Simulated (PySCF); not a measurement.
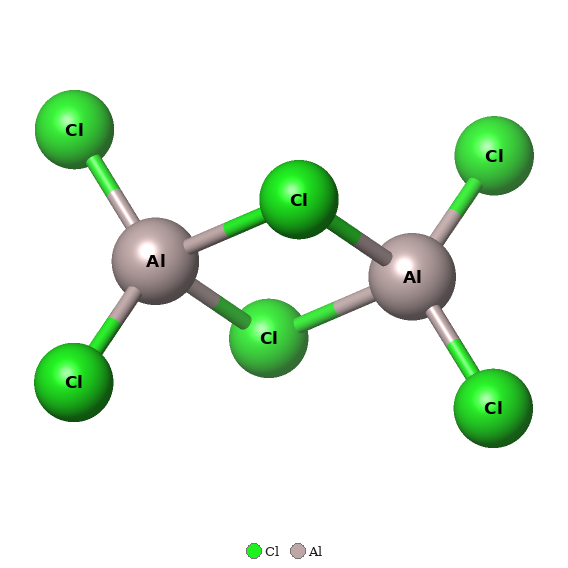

The geometry was computed by an optimisation with PBE0-D3(BJ)/def2-TZVP. No frequency run is at hand to confirm it as a minimum. Level of theory: ωB97X-D/pcSseg-2 in chloroform (IEF-PCM) (PySCF 2.14.0).

What does the calculation give?

The species is Al₂Cl₆ (`[Cl][Al-]1([Cl])[Cl+][Al-]([Cl])([Cl])[Cl+]1`).
- HOMO energy (Kohn–Sham orbital): −11.24 eV
- LUMO energy (Kohn–Sham orbital): 1.09 eV
- HOMO–LUMO gap: 12.34 eV

The wB97X-D/pcSseg-2 NMR shielding run behind this (8 atoms in its input) took 2.4 min of wall time on 2 threads of AMD EPYC, with a peak memory of 2.7 GiB. The host was shared with other jobs.
